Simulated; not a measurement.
# Molecular dynamics of AlHCl2O (part 1 of 2)

- system: AlHCl2O
- method: RKS PBE0/6-31G

One setting was made poor on purpose. It belongs to a series of runs on one base structure; here: dynamics from the start. Figures and captions count atoms from 1; the log counts them from 0 in places.

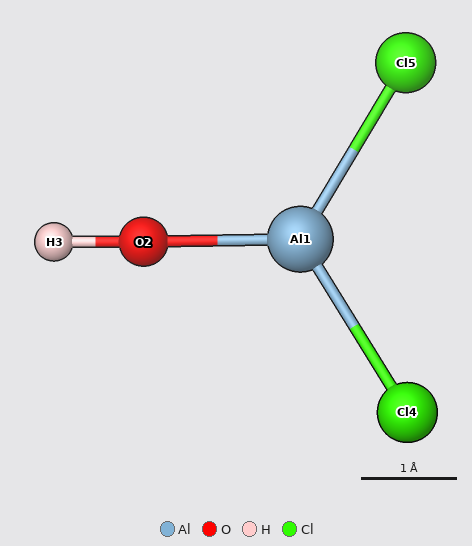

Figure 1. The input geometry (ball-and-stick view, seen on its broad side; atoms are numbered from 1 in the order of the input). Sticks mark near contacts. Bond lengths as drawn: Al–Cl 2.17 Å, Al–O 1.66 Å and H–O 0.95 Å.

### Key numbers

```tsv
quantity	value
outcome	finished
mean temperature over the second half	988 K
trajectory	40 steps, 160 fs
ensemble	nvt_langevin
temperature in the input	1000.0 K
time step	4.0 fs
potential energy (last step)	−33673.0963 eV
mean-field energy (last step)	−33673.0963 eV
largest force (length of the vector) (last step)	0.443 eV/Å
hardware	1 thread of Arm Neoverse V1, 24 GiB of memory available, shared host
wall time	8.6 min
peak memory	0.1 GiB
```

A deliberately poor setting: time step. So short a trajectory is not equilibrated. The logged temperature at the start can lie below the typed one, since it is counted over all degrees of freedom. The integration failed: the conserved energy drifts or the temperature runs away, so the later frames and the averages aren't results; the time step is too long for this system.

### Input file
```yaml
crystal:
  periodic: [false, false, false]
  atoms:
    - { symbol: Al, position_ang: [-0.132439, -0.033796, -0.066058] }
    - { symbol: O, position_ang: [-0.326404, -0.129555, 1.576076] }
    - { symbol: H, position_ang: [-0.449627, -0.179837, 2.514792] }
    - { symbol: Cl, position_ang: [1.83976, 0.033699, -0.959907] }
    - { symbol: Cl, position_ang: [-1.84079, 0.028089, -1.397803] }
basis:
  gaussian: { orbitals: "6-31G" }
hamiltonian:
  xc: pbe0
md:
  timestep: 4.0
  n_steps: 40
  ensemble: nvt_langevin
  temperature: 1000.0
  initial_velocities: maxwell_boltzmann
  seed: 348978
  friction: 0.05
```

Launched with:
```bash
dft run input.yaml --threads 1 --pin off --max-ram 2048MiB --backend cpu --events-out ev --progress --plain --runs-dir out
```

### What the program printed
```
Engine: dft, aarch64-unknown-linux-gnu
Functional definition: PBE0
  parameter a = 0.25
  parameter kappa = 0.804
  parameter beta = 0.06672455060314922
  exchange = (1 - a)*pbe_x(kappa = kappa, mu = beta*pi^2/3) + a*exact_x
  correlation = pbe_c(beta = beta)
571 factors; integrals over basis functions are off by at most 1.8e-4 eV
mean field evaluation 1: about -33688.0123 eV, gradient 5.3e1 eV
mean field evaluation 2: about -33674.3397 eV, gradient 9.8e1 eV
mean field evaluation 4: about -33693.3827 eV, gradient 4.1e0 eV
mean field evaluation 8: about -33693.4659 eV, gradient 1.8e-2 eV
mean field -33693.46592544 eV, -1238.2120345084 hartree, gradient 4.1e-5 eV, S^2 0.000000; 0 other end points of the search recorded, 0 dependent functions left out
the calculation of the forces begins
reference -33693.46595593 eV, -1238.2120356290 hartree; 28, 28 occupied and 22, 22 virtual orbitals, 571 factors
md step     0: t =     0.00 fs  T =   800.0 K  F+E_penalty+E_count = -33693.46592544 eV  E_kin = 0.517040 eV  (25 SCF iters)
these checks for a lower state are left out or cut short: starts, cluster_reference, orbital_swaps, neighbouring_geometries, increment
571 factors; integrals over basis functions are off by at most 1.5e-4 eV
mean field evaluation 16: about -33693.0939 eV, gradient 6.2e0 eV
mean field -33693.24002308 eV, -1238.2037327500 hartree, gradient 1.0e-5 eV, S^2 0.000000; 0 other end points of the search recorded, 0 dependent functions left out
[... from here on the field's lines of each further geometry are left out, up to the last ...]
md step     1: t =     4.00 fs  T =   842.7 K  F+E_penalty+E_count = -33693.24002308 eV  E_kin = 0.544653 eV  (28 SCF iters)
md step     2: t =     8.00 fs  T = 392548.7 K  F+E_penalty+E_count = -33679.55978795 eV  E_kin = 253.704210 eV  (32 SCF iters)
md step     3: t =    12.00 fs  T = 1174892.4 K  F+E_penalty+E_count = -33624.96866769 eV  E_kin = 759.332955 eV  (45 SCF iters)
md step     4: t =    16.00 fs  T = 1141184.2 K  F+E_penalty+E_count = -33676.23617387 eV  E_kin = 737.547369 eV  (169 SCF iters)
md step     5: t =    20.00 fs  T = 764956.4 K  F+E_penalty+E_count = -33678.29102279 eV  E_kin = 494.391318 eV  (104 SCF iters)
md step     6: t =    24.00 fs  T = 521081.0 K  F+E_penalty+E_count = -33676.23839172 eV  E_kin = 336.774670 eV  (388 SCF iters)
md step     7: t =    28.00 fs  T = 354238.2 K  F+E_penalty+E_count = -33675.07791528 eV  E_kin = 228.944143 eV  (239 SCF iters)
md step     8: t =    32.00 fs  T = 234968.6 K  F+E_penalty+E_count = -33674.33221235 eV  E_kin = 151.860222 eV  (265 SCF iters)
md step     9: t =    36.00 fs  T = 158051.1 K  F+E_penalty+E_count = -33673.88299574 eV  E_kin = 102.148430 eV  (246 SCF iters)
md step    10: t =    40.00 fs  T = 102618.0 K  F+E_penalty+E_count = -33673.60197062 eV  E_kin = 66.321983 eV  (344 SCF iters)
md step    11: t =    44.00 fs  T = 68915.6 K  F+E_penalty+E_count = -33673.42630208 eV  E_kin = 44.540128 eV  (420 SCF iters)
md step    12: t =    48.00 fs  T = 49914.1 K  F+E_penalty+E_count = -33673.30337237 eV  E_kin = 32.259484 eV  (520 SCF iters)
md step    13: t =    52.00 fs  T = 33930.6 K  F+E_penalty+E_count = -33673.21787652 eV  E_kin = 21.929357 eV  (672 SCF iters)
md step    14: t =    56.00 fs  T = 23589.8 K  F+E_penalty+E_count = -33673.16003978 eV  E_kin = 15.246107 eV  (391 SCF iters)
md step    15: t =    60.00 fs  T = 15239.2 K  F+E_penalty+E_count = -33673.11608616 eV  E_kin = 9.849091 eV  (512 SCF iters)
md step    16: t =    64.00 fs  T =  8886.9 K  F+E_penalty+E_count = -33673.08561364 eV  E_kin = 5.743589 eV  (481 SCF iters)
md step    17: t =    68.00 fs  T =  5438.1 K  F+E_penalty+E_count = -33673.06503577 eV  E_kin = 3.514643 eV  (372 SCF iters)
md step    18: t =    72.00 fs  T =  3544.2 K  F+E_penalty+E_count = -33673.05088480 eV  E_kin = 2.290589 eV  (501 SCF iters)
md step    19: t =    76.00 fs  T =  2504.8 K  F+E_penalty+E_count = -33673.04318426 eV  E_kin = 1.618869 eV  (644 SCF iters)
md step    20: t =    80.00 fs  T =  2221.7 K  F+E_penalty+E_count = -33673.04051768 eV  E_kin = 1.435896 eV  (524 SCF iters)
md step    21: t =    84.00 fs  T =  1965.4 K  F+E_penalty+E_count = -33673.04056244 eV  E_kin = 1.270255 eV  (409 SCF iters)
md step    22: t =    88.00 fs  T =  1621.3 K  F+E_penalty+E_count = -33673.04449735 eV  E_kin = 1.047863 eV  (439 SCF iters)
md step    23: t =    92.00 fs  T =  1160.4 K  F+E_penalty+E_count = -33673.05288456 eV  E_kin = 0.749974 eV  (588 SCF iters)
md step    24: t =    96.00 fs  T =  1189.0 K  F+E_penalty+E_count = -33673.06403985 eV  E_kin = 0.768480 eV  (997 SCF iters)
md step    25: t =   100.00 fs  T =  1402.4 K  F+E_penalty+E_count = -33673.07758557 eV  E_kin = 0.906357 eV  (423 SCF iters)
md step    26: t =   104.00 fs  T =   953.7 K  F+E_penalty+E_count = -33673.08930647 eV  E_kin = 0.616378 eV  (381 SCF iters)
md step    27: t =   108.00 fs  T =   839.9 K  F+E_penalty+E_count = -33673.09234521 eV  E_kin = 0.542805 eV  (356 SCF iters)
md step    28: t =   112.00 fs  T =   652.5 K  F+E_penalty+E_count = -33673.09457913 eV  E_kin = 0.421725 eV  (581 SCF iters)
md step    29: t =   116.00 fs  T =   996.4 K  F+E_penalty+E_count = -33673.09578251 eV  E_kin = 0.643964 eV  (295 SCF iters)
md step    30: t =   120.00 fs  T =   743.2 K  F+E_penalty+E_count = -33673.08460411 eV  E_kin = 0.480332 eV  (409 SCF iters)
md step    31: t =   124.00 fs  T =   648.4 K  F+E_penalty+E_count = -33673.07000549 eV  E_kin = 0.419048 eV  (423 SCF iters)
md step    32: t =   128.00 fs  T =   757.8 K  F+E_penalty+E_count = -33673.06264388 eV  E_kin = 0.489795 eV  (253 SCF iters)
md step    33: t =   132.00 fs  T =   735.8 K  F+E_penalty+E_count = -33673.06058321 eV  E_kin = 0.475578 eV  (450 SCF iters)
md step    34: t =   136.00 fs  T =   771.6 K  F+E_penalty+E_count = -33673.06041403 eV  E_kin = 0.498666 eV  (419 SCF iters)
md step    35: t =   140.00 fs  T =   573.6 K  F+E_penalty+E_count = -33673.05852502 eV  E_kin = 0.370724 eV  (421 SCF iters)
md step    36: t =   144.00 fs  T =   644.4 K  F+E_penalty+E_count = -33673.05942494 eV  E_kin = 0.416486 eV  (403 SCF iters)
md step    37: t =   148.00 fs  T =   672.5 K  F+E_penalty+E_count = -33673.06482125 eV  E_kin = 0.434665 eV  (346 SCF iters)
md step    38: t =   152.00 fs  T =   358.9 K  F+E_penalty+E_count = -33673.06951762 eV  E_kin = 0.231944 eV  (403 SCF iters)
md step    39: t =   156.00 fs  T =   793.2 K  F+E_penalty+E_count = -33673.07785716 eV  E_kin = 0.512614 eV  (406 SCF iters)
the calculation of the forces begins
reference -33673.09630083 eV, -1237.4634646110 hartree; 28, 28 occupied and 22, 22 virtual orbitals, 562 factors
562 factors; integrals over basis functions are off by at most 1.9e-4 eV
mean field evaluation 1536: about -33672.5429 eV, gradient 3.1e0 eV
mean field evaluation 1568: about -33673.0957 eV, gradient 2.9e-4 eV
mean field evaluation 1600: about -33673.0709 eV, gradient 1.8e0 eV
mean field evaluation 1632: about -33673.0935 eV, gradient 5.1e-1 eV
mean field evaluation 1664: about -33672.0747 eV, gradient 1.1e1 eV
mean field evaluation 1696: about -33673.0961 eV, gradient 5.6e-3 eV
mean field evaluation 1728: about -33673.0961 eV, gradient 1.1e-2 eV
mean field evaluation 1760: about -33667.8000 eV, gradient 2.5e1 eV
mean field evaluation 1792: about -33673.0962 eV, gradient 2.3e-2 eV
mean field -33673.09625147 eV, -1237.4634627972 hartree, gradient 6.0e-10 eV, S^2 0.000000; 11 other end points of the search recorded, 0 dependent functions left out
the calculation of the forces begins
reference -33673.09630083 eV, -1237.4634646110 hartree; 28, 28 occupied and 22, 22 virtual orbitals, 562 factors
md step    40: t =   160.00 fs  T =  1041.9 K  F+E_penalty+E_count = -33673.09625147 eV  E_kin = 0.673399 eV  (1264 SCF iters)
```

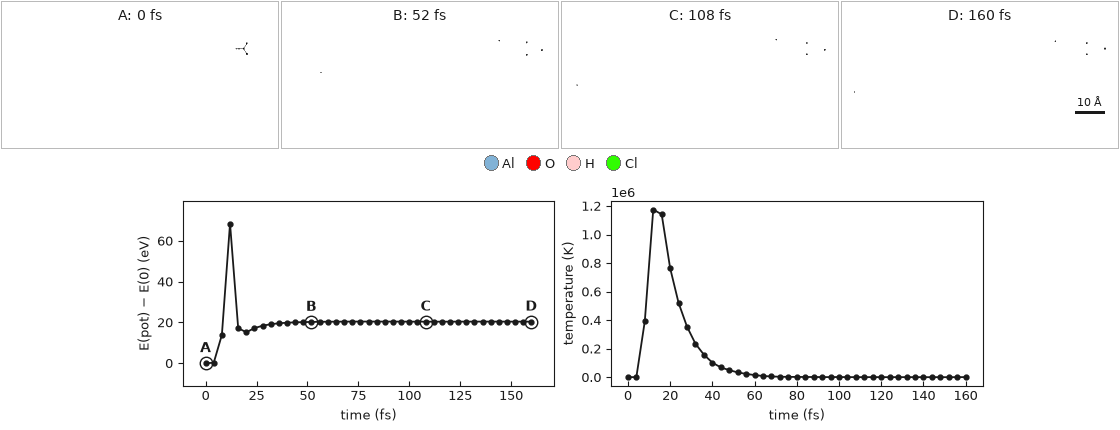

Figure 2. Frames of the molecular dynamics (ball-and-stick, seen on its broad side) above the curves, on which the letters mark them. The trajectory kept here has 41 frames over 160 fs. The temperature starts at 800 K, ranges from 359 to 1174892 K and averages 988 K over the second half. The potential energy ends 20.370 eV above its first value. After an unweighted best fit of the last frame on the first, the root-mean-square displacement is 36.18 Å, and H3 has moved furthest (71.43 Å).

```
Total energy: -33673.09630083 eV, -1237.4634646110 hartree
Atom 0 at     1.281346     2.749395    -6.903368 Å, force    -0.030424    -0.082534     0.165783 eV/Å
Atom 1 at    -4.281445    -7.325416     8.059582 Å, force    -0.000739    -0.001064     0.001022 eV/Å
Atom 2 at     1.670389    22.904933    88.522584 Å, force    -0.000004    -0.000050    -0.000200 eV/Å
Atom 3 at     2.144721    -0.123170    -0.746311 Å, force    -0.409997     0.039753    -0.158886 eV/Å
Atom 4 at    -1.748201    -0.147221    -1.426436 Å, force     0.441164     0.043896    -0.007720 eV/Å
Dipole moment:     1.258530     2.395022    -7.987825 e Å
```

### Trajectory as extended XYZ (Å, eV, eV/Å), 36 of the 41 frames kept, from step=0 to step=40
```
5
Properties=species:S:1:pos:R:3:forces:R:3 step=0 time_fs=0.0 energy=-33693.46592 temperature=800.0
Al   -0.1324   -0.0338   -0.0661   -0.0051  -0.0012   0.0090
O    -0.3264   -0.1296    1.5761    0.0015   0.0041  -0.0172
H    -0.4496   -0.1798    2.5148   -0.0006  -0.0027   0.0100
Cl    1.8398    0.0337   -0.9599    0.0039  -0.0001  -0.0017
Cl   -1.8408    0.0281   -1.3978    0.0003  -0.0002  -0.0002
5
Properties=species:S:1:pos:R:3:forces:R:3 step=1 time_fs=4.0 energy=-33693.24002 temperature=842.7
Al   -0.1222   -0.0601   -0.0666   -0.2462   0.1071   0.0716
O    -0.3221   -0.1479    1.5903   -0.1547   0.1423   3.6247
H    -0.3636   -0.1122    2.6321    0.1715  -0.1568  -3.9985
Cl    1.8610    0.0628   -0.9572   -0.1303  -0.0401   0.0334
Cl   -1.8612    0.0306   -1.4101    0.3596  -0.0525   0.2688
5
Properties=species:S:1:pos:R:3:forces:R:3 step=2 time_fs=8.0 energy=-33679.55979 temperature=392548.7
Al   -0.1101   -0.0887   -0.0690   -0.6196   0.0253   1.5022
O    -0.3378   -0.1696    1.6382   -2.1758 -29.9421 -114.3886
H    -0.3248   -0.0234    2.1725    2.5336  30.1334 112.2227
Cl    1.8915    0.0895   -0.9518   -0.4026  -0.1004   0.1717
Cl   -1.8755    0.0345   -1.4170    0.6643  -0.1161   0.4920
5
Properties=species:S:1:pos:R:3:forces:R:3 step=3 time_fs=12.0 energy=-33624.96867 temperature=1174892.4
Al   -0.1091   -0.1156   -0.0587   79.1557 109.3219 -237.2824
O    -0.3620   -0.4620    0.6869  -79.0344 -109.7181 237.5646
H     0.0394    4.2978   17.4206   -0.0001  -0.0015  -0.0056
Cl    1.9205    0.0975   -0.9476   -0.3322   0.0793   0.1707
Cl   -1.8894    0.0408   -1.4191    0.2109   0.3184  -0.4473
5
Properties=species:S:1:pos:R:3:forces:R:3 step=5 time_fs=20.0 energy=-33678.29102 temperature=764956.4
Al    0.5561    0.9011   -2.3087   -1.9856  -0.6483   0.6543
O    -1.6194   -2.6131    3.0784   -0.0004   0.0050  -0.0082
H     0.4200   10.6729   40.1406    0.0000  -0.0002  -0.0010
Cl    2.0338    0.0834   -0.9020    0.3602  -0.0323   0.0996
Cl   -1.9083    0.0209   -1.3881    1.6258   0.6758  -0.7447
5
Properties=species:S:1:pos:R:3:forces:R:3 step=6 time_fs=24.0 energy=-33676.23839 temperature=521081.0
Al    0.7547    1.2754   -3.1383    0.1209  -0.7335   1.2861
O    -2.0876   -3.4053    3.9724    0.0003   0.0017  -0.0026
H     0.5431   12.9086   48.5948    0.0000  -0.0002  -0.0007
Cl    2.1106    0.0813   -0.8672   -0.7403   0.5110  -0.9957
Cl   -1.9132    0.0094   -1.3567    0.6192   0.2210  -0.2871
5
Properties=species:S:1:pos:R:3:forces:R:3 step=7 time_fs=28.0 energy=-33675.07792 temperature=354238.2
Al    0.9195    1.5991   -3.8090    0.0220  -0.6290   1.1481
O    -2.4692   -4.0664    4.7184    0.0001   0.0006  -0.0010
H     0.6786   14.6512   55.5826    0.0000  -0.0001  -0.0005
Cl    2.1854    0.0750   -0.8367   -0.5074   0.4329  -0.8668
Cl   -1.9034   -0.0060   -1.3283    0.4853   0.1956  -0.2798
5
Properties=species:S:1:pos:R:3:forces:R:3 step=8 time_fs=32.0 energy=-33674.33221 temperature=234968.6
Al    1.0523    1.8743   -4.3571   -0.0270  -0.4521   0.8336
O    -2.7788   -4.6007    5.3212   -0.0004  -0.0004   0.0003
H     0.8247   16.0774   61.3290    0.0000  -0.0001  -0.0004
Cl    2.2603    0.0696   -0.8184   -0.3526   0.3006  -0.6126
Cl   -1.8912   -0.0246   -1.3018    0.3800   0.1520  -0.2208
```
